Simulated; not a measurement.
**Ba (bcc): from the first guess to the electronic structure**

Task: find the zero-pressure cell of Ba (bcc) and describe its electrons. Whether the element takes this structure at low temperature is a separate question.

Program: an electronic-structure code. Level of theory: DFT HSE06, scalar-relativistic, plane waves, PAW (the target; the first runs use scalar-relativistic PBE). These are calculated values, not measurements.

## (1) The starting structure

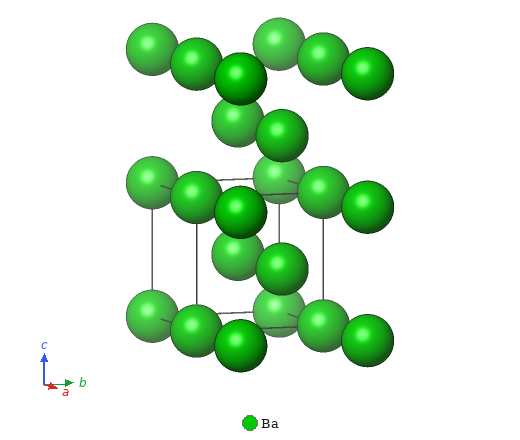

Start, viewed slightly off an axis; barium green. 2×1×2 cells are drawn. Atoms on the faces are drawn again on the opposite ones. The cell drawn here is the conventional one.

As a file:

```
CELL_PARAMETERS angstrom
-2.51000 2.51000 2.51000
2.51000 -2.51000 2.51000
2.51000 2.51000 -2.51000
ATOMIC_POSITIONS crystal
Ba 0.00000 0.00000 0.00000
```

## (2) At the starting volume (PBE, 6×6×6 mesh)

The input, input.yaml:

```yaml
crystal:
  lattice:
    - [-2.51, 2.51, 2.51]
    - [2.51, -2.51, 2.51]
    - [2.51, 2.51, -2.51]
  atoms:
    - { symbol: Ba, position: [0.0, 0.0, 0.0] }
basis:
  ecutwfc: 420
  ecutrho_ratio: 4
kpoints:
  mp_grid: { grid: [6, 6, 6] }
hamiltonian:
  xc: pbe
scf:
  occupations: { method: gaussian, width: 0.05 }
output:
  forces: true
  stress: true
  eigenvalues: true
```

Output, shortened:

```text
Warning: RAYON_NUM_THREADS=4 ignored (pool sized by the plan → 4); use --threads N
[...]
Pseudopotentials: kind: paw
Pseudopotential: Ba, paw, valence charge 10, recommended cutoff 420 eV (normal), Ba.paw
Functional definition: PBE
[...]
Crystal: 1 atoms, lattice volume = 63.253 Å³
Basis set: ecut = 420 eV, 1253 PW (Γ), exchange–correlation on 60×60×60 points (8 copies of the dense FFT grid, shifted against one another)
Bands: 9, of which v1, the nominal top of the filled ones, is band 5 counted from 1 (4 counted from 0)
Symmetry: 48 space group operations
Space group: Im-3m (ITA 229), of the structure as read, at distance tolerance 4.0e-5 Å
k-points: 16 of 216
[...]
SCF iter   1: F=—  HF=-5949.532787 eV  |F-HF|=—  |Δ(HF+E_count)|=         —  Δρ=1.17e-3  dr2=1.49e-3  ethr=1.77e-3  ⟨swp⟩=7.4  Hψ=1383  notcnv=0
[...]
SCF iter   6: F=-5949.532863 eV  HF=-5949.532863 eV  |F-HF|=2.23e-9  |Δ(HF+E_count)|=   5.07e-8  Δρ=1.71e-6  dr2=2.33e-9  ethr=3.88e-10  ⟨swp⟩=3.2  Hψ=566  notcnv=0
[...]
SCF converged after 6 iterations
Free energy (F): -5949.532863 eV
[...]
E sigma→0 (E₀):  -5949.531733 eV
Entropy (-TS):   -0.002260 eV (-2.260 meV/atom)
Fermi energy:    5.838913 eV
[...]
--- Forces (eV/Å), atoms counted from 1 ---
  atom   1  Ba     0.00000000    -0.00000000     0.00000000
[...]
--- Stress (GPa, compression-positive) ---
        0.106871      -0.000000      -0.000000
        0.000000       0.106871       0.000000
        0.000000      -0.000000       0.106871
  P = ⅓ Tr σ = 0.1069 GPa (1.069 kbar)
--- Band table (eV; the first three rows and the last of 16) ---
  k-point 0: bands = ["-23.0777", "-8.0310", "-8.0310", "-8.0310", "3.0650", "7.6371", "7.6371", "7.6371", "9.0268"]
[...]
```

Run time: 0.33 s. Hardware: 4 threads of an x86-64 CPU, shared host; peak memory 0.36 GiB.

Read off: volume 63.253 Å³/atom, pressure 0.11 GPa, a metal on this mesh.

## (3) Next volume: 63.506 Å³/atom (PBE, 6×6×6 mesh)

Edit input.yaml of step 2 so:

```diff
@@ -2,5 +2,5 @@
   lattice:
-    - [-2.51, 2.51, 2.51]
-    - [2.51, -2.51, 2.51]
-    - [2.51, 2.51, -2.51]
+    - [-2.5133422143, 2.5133422143, 2.5133422143]
+    - [2.5133422143, -2.5133422143, 2.5133422143]
+    - [2.5133422143, 2.5133422143, -2.5133422143]
   atoms:
```

Output, shortened:

```text
Warning: RAYON_NUM_THREADS=4 ignored (pool sized by the plan → 4); use --threads N
[...]
Pseudopotentials: kind: paw
Pseudopotential: Ba, paw, valence charge 10, recommended cutoff 420 eV (normal), Ba.paw
Functional definition: PBE
[...]
Crystal: 1 atoms, lattice volume = 63.506 Å³
Basis set: ecut = 420 eV, 1253 PW (Γ), exchange–correlation on 60×60×60 points (8 copies of the dense FFT grid, shifted against one another)
Bands: 9, of which v1, the nominal top of the filled ones, is band 5 counted from 1 (4 counted from 0)
Symmetry: 48 space group operations
Space group: Im-3m (ITA 229), of the structure as read, at distance tolerance 4.0e-5 Å
k-points: 16 of 216
[...]
SCF iter   1: F=—  HF=-5949.532971 eV  |F-HF|=—  |Δ(HF+E_count)|=         —  Δρ=1.16e-3  dr2=1.47e-3  ethr=1.77e-3  ⟨swp⟩=7.6  Hψ=1399  notcnv=0
[...]
SCF iter   6: F=-5949.533006 eV  HF=-5949.533006 eV  |F-HF|=1.81e-9  |Δ(HF+E_count)|=   3.74e-8  Δρ=1.53e-6  dr2=1.93e-9  ethr=2.81e-10  ⟨swp⟩=2.3  Hψ=551  notcnv=0
[...]
SCF converged after 6 iterations
Free energy (F): -5949.533006 eV
[...]
E sigma→0 (E₀):  -5949.531847 eV
Entropy (-TS):   -0.002316 eV (-2.316 meV/atom)
Fermi energy:    5.809385 eV
[...]
--- Forces (eV/Å), atoms counted from 1 ---
  atom   1  Ba     0.00000000    -0.00000000    -0.00000000
[...]
--- Stress (GPa, compression-positive) ---
        0.074117       0.000000       0.000000
        0.000000       0.074117      -0.000000
       -0.000000       0.000000       0.074117
  P = ⅓ Tr σ = 0.0741 GPa (0.741 kbar)
--- Band table (eV; the first three rows and the last of 16) ---
  k-point 0: bands = ["-23.1143", "-8.0698", "-8.0698", "-8.0698", "3.0372", "7.6026", "7.6026", "7.6026", "8.9873"]
[...]
```

Wall time 0.39 s (4 threads of an x86-64 CPU, shared host); peak memory 0.36 GiB.

This gives: volume 63.506 Å³/atom, pressure 0.07 GPa, no gap.

## (4) First run at HSE06

Edit input.yaml of step 3 so:

```diff
@@ -13,3 +13,3 @@
 hamiltonian:
-  xc: pbe
+  xc: hse06
 scf:
```

Output, shortened:

```text
Warning: output.stress: scf.convergence.dr2_threshold = 1e-7 eV (the SCF's general default) is looser than the 1e-10 eV advised for a printed stress (1e-10 eV for each atom of the cell: 1). What an SCF threshold leaves in a stress goes as its square root, and in the free energy as the [...]
Warning: output.stress: scf.exx.energy_threshold = 1e-6 eV is looser than the 1e-8 eV advised for a stress under a hybrid functional (1e-8 eV for each atom of the cell: 1). Every SCF of the exchange loop can meet its threshold on dr2 while the loop round them stops early: no threshold on [...]
Warning: RAYON_NUM_THREADS=4 ignored (pool sized by the plan → 4); use --threads N
[...]
Pseudopotentials: kind: paw
Pseudopotential: Ba, paw, valence charge 10, recommended cutoff 420 eV (normal), Ba.paw
Functional definition: HSE06
[...]
Crystal: 1 atoms, lattice volume = 63.506 Å³
Basis set: ecut = 420 eV, 1253 PW (Γ), exchange–correlation on 60×60×60 points (8 copies of the dense FFT grid, shifted against one another)
Bands: 9, of which v1, the nominal top of the filled ones, is band 5 counted from 1 (4 counted from 0)
Symmetry: 48 space group operations
[...]
hybrid outer 1: dexx = +1.923e-3 eV, tail = 2.78e-6 eV
[...]
Frozen-core exchange: fock
[...]
SCF iter   3: F=-5954.317233 eV  HF=-5954.317233 eV  |F-HF|=5.38e-9  |Δ(HF+E_count)|=  8.51e-10  Δρ=3.06e-6  dr2=9.33e-9  ethr=1.43e-10  ⟨swp⟩=3.6  Hψ=347  notcnv=0  defer=1
[...]
hybrid outer 2: dexx = +3.931e-8 eV, tail = 2.14e-8 eV, Δε = 4.44e-4 eV (about 4.57e-5 eV left of the loop's levels)
hybrid SCF converged: 2 outer / 9 inner (+9 warm-up), last move |dexx| = 3.93e-8 eV, tail = 2.14e-8 eV
Stability not checked: this state was not tested for a lower state beside it, because the functional holds exact exchange (a hybrid, or Hartree-Fock), whose exchange loop this test does not read (fock_operator; see scf.lower_state_search)
Free energy (F): -5954.317233 eV
Frozen-core exchange: fock
[...]
E sigma→0 (E₀):  -5954.316179 eV
Entropy (-TS):   -0.002108 eV (-2.108 meV/atom)
Fermi energy:    5.955882 eV
[...]
--- Forces (eV/Å), atoms counted from 1 ---
  atom   1  Ba     0.00000000    -0.00000000    -0.00000000
[...]
--- Stress (GPa, compression-positive) ---
        0.548333       0.000000       0.000000
       -0.000000       0.548333       0.000000
        0.000000       0.000000       0.548333
  P = ⅓ Tr σ = 0.5483 GPa (5.483 kbar)
--- Band table (eV; the first three rows and the last of 16) ---
  k-point 0: bands = ["-25.4705", "-9.3435", "-9.3435", "-9.3435", "2.5442", "8.1247", "8.1247", "8.1247", "9.5400"]
[...]
```

Run time: 7.5 s. Hardware: 4 threads of an x86-64 CPU, shared host; peak memory 1.5 GiB.

This gives: volume 63.506 Å³/atom, pressure 0.55 GPa, metallic.

## (5) Stepping to 63.760 Å³/atom

Edit input.yaml of step 4 so:

```diff
@@ -2,5 +2,5 @@
   lattice:
-    - [-2.5133422143, 2.5133422143, 2.5133422143]
-    - [2.5133422143, -2.5133422143, 2.5133422143]
-    - [2.5133422143, 2.5133422143, -2.5133422143]
+    - [-2.516688879, 2.516688879, 2.516688879]
+    - [2.516688879, -2.516688879, 2.516688879]
+    - [2.516688879, 2.516688879, -2.516688879]
   atoms:
```

Output, shortened:

```text
Warning: output.stress: scf.convergence.dr2_threshold = 1e-7 eV (the SCF's general default) is looser than the 1e-10 eV advised for a printed stress (1e-10 eV for each atom of the cell: 1). What an SCF threshold leaves in a stress goes as its square root, and in the free energy as the [...]
Warning: output.stress: scf.exx.energy_threshold = 1e-6 eV is looser than the 1e-8 eV advised for a stress under a hybrid functional (1e-8 eV for each atom of the cell: 1). Every SCF of the exchange loop can meet its threshold on dr2 while the loop round them stops early: no threshold on [...]
Warning: RAYON_NUM_THREADS=4 ignored (pool sized by the plan → 4); use --threads N
[...]
Pseudopotentials: kind: paw
Pseudopotential: Ba, paw, valence charge 10, recommended cutoff 420 eV (normal), Ba.paw
Functional definition: HSE06
[...]
Crystal: 1 atoms, lattice volume = 63.760 Å³
Basis set: ecut = 420 eV, 1253 PW (Γ), exchange–correlation on 60×60×60 points (8 copies of the dense FFT grid, shifted against one another)
Bands: 9, of which v1, the nominal top of the filled ones, is band 5 counted from 1 (4 counted from 0)
Symmetry: 48 space group operations
[...]
hybrid outer 1: dexx = +1.928e-3 eV, tail = 2.77e-6 eV
[...]
Frozen-core exchange: fock
[...]
SCF iter   3: F=-5954.318072 eV  HF=-5954.318072 eV  |F-HF|=3.74e-9  |Δ(HF+E_count)|=  1.70e-10  Δρ=2.50e-6  dr2=7.24e-9  ethr=1.30e-10  ⟨swp⟩=3.4  Hψ=351  notcnv=0
[...]
hybrid outer 2: dexx = +3.874e-8 eV, tail = 1.66e-8 eV, Δε = 4.37e-4 eV (about 3.97e-5 eV left of the loop's levels)
hybrid SCF converged: 2 outer / 9 inner (+9 warm-up), last move |dexx| = 3.87e-8 eV, tail = 1.66e-8 eV
Stability not checked: this state was not tested for a lower state beside it, because the functional holds exact exchange (a hybrid, or Hartree-Fock), whose exchange loop this test does not read (fock_operator; see scf.lower_state_search)
Free energy (F): -5954.318072 eV
Frozen-core exchange: fock
[...]
E sigma→0 (E₀):  -5954.316978 eV
Entropy (-TS):   -0.002189 eV (-2.189 meV/atom)
Fermi energy:    5.926672 eV
[...]
--- Forces (eV/Å), atoms counted from 1 ---
  atom   1  Ba     0.00000000    -0.00000000     0.00000000
[...]
--- Stress (GPa, compression-positive) ---
        0.517183       0.000000      -0.000000
       -0.000000       0.517183       0.000000
        0.000000       0.000000       0.517183
  P = ⅓ Tr σ = 0.5172 GPa (5.172 kbar)
--- Band table (eV; the first three rows and the last of 16) ---
  k-point 0: bands = ["-25.5072", "-9.3825", "-9.3825", "-9.3825", "2.5167", "8.0897", "8.0897", "8.0897", "9.5008"]
[...]
```

It took 7.7 s on 4 threads of an x86-64 CPU, shared host; peak memory 1.5 GiB.

Result: volume 63.760 Å³/atom, pressure 0.52 GPa, metallic.

## (6) Next volume: 69.040 Å³/atom

Edit input.yaml of step 5 so:

```diff
@@ -2,5 +2,5 @@
   lattice:
-    - [-2.516688879, 2.516688879, 2.516688879]
-    - [2.516688879, -2.516688879, 2.516688879]
-    - [2.516688879, 2.516688879, -2.516688879]
+    - [-2.5843288485, 2.5843288485, 2.5843288485]
+    - [2.5843288485, -2.5843288485, 2.5843288485]
+    - [2.5843288485, 2.5843288485, -2.5843288485]
   atoms:
```

Output, shortened:

```text
Warning: output.stress: scf.convergence.dr2_threshold = 1e-7 eV (the SCF's general default) is looser than the 1e-10 eV advised for a printed stress (1e-10 eV for each atom of the cell: 1). What an SCF threshold leaves in a stress goes as its square root, and in the free energy as the [...]
Warning: output.stress: scf.exx.energy_threshold = 1e-6 eV is looser than the 1e-8 eV advised for a stress under a hybrid functional (1e-8 eV for each atom of the cell: 1). Every SCF of the exchange loop can meet its threshold on dr2 while the loop round them stops early: no threshold on [...]
Warning: RAYON_NUM_THREADS=4 ignored (pool sized by the plan → 4); use --threads N
[...]
Pseudopotentials: kind: paw
Pseudopotential: Ba, paw, valence charge 10, recommended cutoff 420 eV (normal), Ba.paw
Functional definition: HSE06
[...]
Crystal: 1 atoms, lattice volume = 69.040 Å³
Basis set: ecut = 420 eV, 1409 PW (Γ), exchange–correlation on 60×60×60 points (8 copies of the dense FFT grid, shifted against one another)
Bands: 9, of which v1, the nominal top of the filled ones, is band 5 counted from 1 (4 counted from 0)
Symmetry: 48 space group operations
[...]
hybrid outer 1: dexx = +2.012e-3 eV, tail = 3.31e-6 eV
[...]
Frozen-core exchange: fock
[...]
SCF iter   3: F=-5954.323939 eV  HF=-5954.323939 eV  |F-HF|=3.41e-9  |Δ(HF+E_count)|=   2.18e-9  Δρ=1.84e-6  dr2=6.95e-9  ethr=1.02e-10  ⟨swp⟩=3.8  Hψ=358  notcnv=0  defer=1
[...]
hybrid outer 2: dexx = +5.138e-8 eV, tail = 1.59e-8 eV, Δε = 4.30e-4 eV (about 3.55e-5 eV left of the loop's levels)
hybrid SCF converged: 2 outer / 8 inner (+7 warm-up), last move |dexx| = 5.14e-8 eV, tail = 1.59e-8 eV
Stability not checked: this state was not tested for a lower state beside it, because the functional holds exact exchange (a hybrid, or Hartree-Fock), whose exchange loop this test does not read (fock_operator; see scf.lower_state_search)
Free energy (F): -5954.323939 eV
Frozen-core exchange: fock
[...]
E sigma→0 (E₀):  -5954.323168 eV
Entropy (-TS):   -0.001542 eV (-1.542 meV/atom)
Fermi energy:    5.340840 eV
[...]
--- Forces (eV/Å), atoms counted from 1 ---
  atom   1  Ba     0.00000000    -0.00000000    -0.00000000
[...]
--- Stress (GPa, compression-positive) ---
       -0.169194       0.000000       0.000000
        0.000000      -0.169194       0.000000
       -0.000000       0.000000      -0.169194
  P = ⅓ Tr σ = -0.1692 GPa (-1.692 kbar)
--- Band table (eV; the first three rows and the last of 16) ---
  k-point 0: bands = ["-26.2232", "-10.1379", "-10.1379", "-10.1379", "2.0046", "7.4189", "7.4189", "7.4189", "8.7362"]
[...]
```

It took 8.4 s on 4 threads of an x86-64 CPU, shared host; peak memory 1.6 GiB.

This gives: volume 69.040 Å³/atom, pressure -0.17 GPa, a metal on this mesh.

## (7) Next volume: 67.510 Å³/atom

Edit input.yaml of step 6 so:

```diff
@@ -2,5 +2,5 @@
   lattice:
-    - [-2.5843288485, 2.5843288485, 2.5843288485]
-    - [2.5843288485, -2.5843288485, 2.5843288485]
-    - [2.5843288485, 2.5843288485, -2.5843288485]
+    - [-2.5650922068, 2.5650922068, 2.5650922068]
+    - [2.5650922068, -2.5650922068, 2.5650922068]
+    - [2.5650922068, 2.5650922068, -2.5650922068]
   atoms:
```

Output, shortened:

```text
Warning: output.stress: scf.convergence.dr2_threshold = 1e-7 eV (the SCF's general default) is looser than the 1e-10 eV advised for a printed stress (1e-10 eV for each atom of the cell: 1). What an SCF threshold leaves in a stress goes as its square root, and in the free energy as the [...]
Warning: output.stress: scf.exx.energy_threshold = 1e-6 eV is looser than the 1e-8 eV advised for a stress under a hybrid functional (1e-8 eV for each atom of the cell: 1). Every SCF of the exchange loop can meet its threshold on dr2 while the loop round them stops early: no threshold on [...]
Warning: RAYON_NUM_THREADS=4 ignored (pool sized by the plan → 4); use --threads N
[...]
Pseudopotentials: kind: paw
Pseudopotential: Ba, paw, valence charge 10, recommended cutoff 420 eV (normal), Ba.paw
Functional definition: HSE06
[...]
Crystal: 1 atoms, lattice volume = 67.510 Å³
Basis set: ecut = 420 eV, 1289 PW (Γ), exchange–correlation on 60×60×60 points (8 copies of the dense FFT grid, shifted against one another)
Bands: 9, of which v1, the nominal top of the filled ones, is band 5 counted from 1 (4 counted from 0)
Symmetry: 48 space group operations
[...]
hybrid outer 1: dexx = +2.002e-3 eV, tail = 3.33e-6 eV
[...]
Frozen-core exchange: fock
[...]
SCF iter   3: F=-5954.324631 eV  HF=-5954.324631 eV  |F-HF|=3.43e-9  |Δ(HF+E_count)|=   2.43e-9  Δρ=1.92e-6  dr2=6.90e-9  ethr=9.80e-11  ⟨swp⟩=4.1  Hψ=390  notcnv=0
[...]
hybrid outer 2: dexx = +5.049e-8 eV, tail = 1.58e-8 eV, Δε = 4.41e-4 eV (about 3.64e-5 eV left of the loop's levels)
hybrid SCF converged: 2 outer / 8 inner (+9 warm-up), last move |dexx| = 5.05e-8 eV, tail = 1.58e-8 eV
Stability not checked: this state was not tested for a lower state beside it, because the functional holds exact exchange (a hybrid, or Hartree-Fock), whose exchange loop this test does not read (fock_operator; see scf.lower_state_search)
Free energy (F): -5954.324631 eV
Frozen-core exchange: fock
[...]
E sigma→0 (E₀):  -5954.323825 eV
Entropy (-TS):   -0.001611 eV (-1.611 meV/atom)
Fermi energy:    5.505509 eV
[...]
--- Forces (eV/Å), atoms counted from 1 ---
  atom   1  Ba     0.00000000    -0.00000000    -0.00000000
[...]
--- Stress (GPa, compression-positive) ---
        0.033595       0.000000       0.000000
        0.000000       0.033595      -0.000000
        0.000000      -0.000000       0.033595
  P = ⅓ Tr σ = 0.0336 GPa (0.336 kbar)
--- Band table (eV; the first three rows and the last of 16) ---
  k-point 0: bands = ["-26.0245", "-9.9293", "-9.9293", "-9.9293", "2.1422", "7.6029", "7.6029", "7.6029", "8.9486"]
[...]
```

Wall time 8.3 s (4 threads of an x86-64 CPU, shared host); peak memory 1.5 GiB.

In short: volume 67.510 Å³/atom, pressure 0.03 GPa, a metal on this mesh.

## (8) Pressure against volume so far

```tsv
step	level	mesh	relaxed	volume (Å³/atom)	pressure (GPa)
2	PBE	6×6×6	nothing	63.253	0.11
3	PBE	6×6×6	nothing	63.506	0.07
4	HSE06	6×6×6	nothing	63.506	0.55
5	HSE06	6×6×6	nothing	63.760	0.52
6	HSE06	6×6×6	nothing	69.040	-0.17
7	HSE06	6×6×6	nothing	67.510	0.03
```

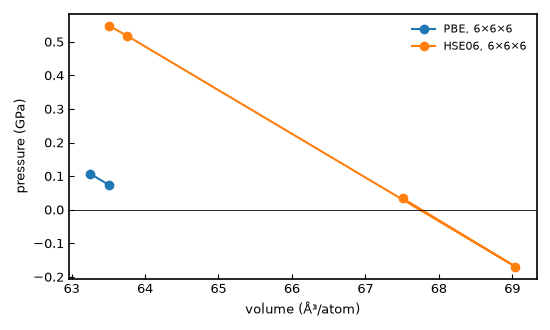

Pressure against volume, run by run.

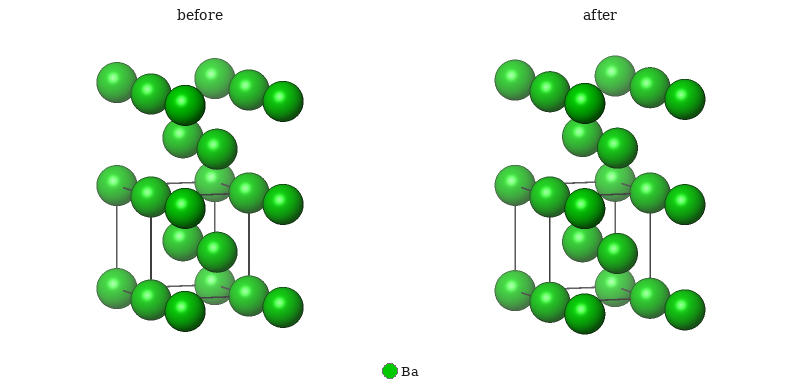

Before and after, drawn at the same scale. Drawn in the start's conventional cell.

How the cell compares, before and after:

| cell as typed | before | after | change |
| --- | --- | --- | --- |
| a (Å) | 4.347 | 4.443 | +2.2 % |
| b (Å) | 4.347 | 4.443 | +2.2 % |
| c (Å) | 4.347 | 4.443 | +2.2 % |
| volume (Å³/atom) | 63.253 | 67.510 | +6.7 % |
| shortest distance (Å) | 4.347 | 4.443 | +2.2 % |
| space group | Im-3m | Im-3m | same |

(Part 1 of 2 ends here.)
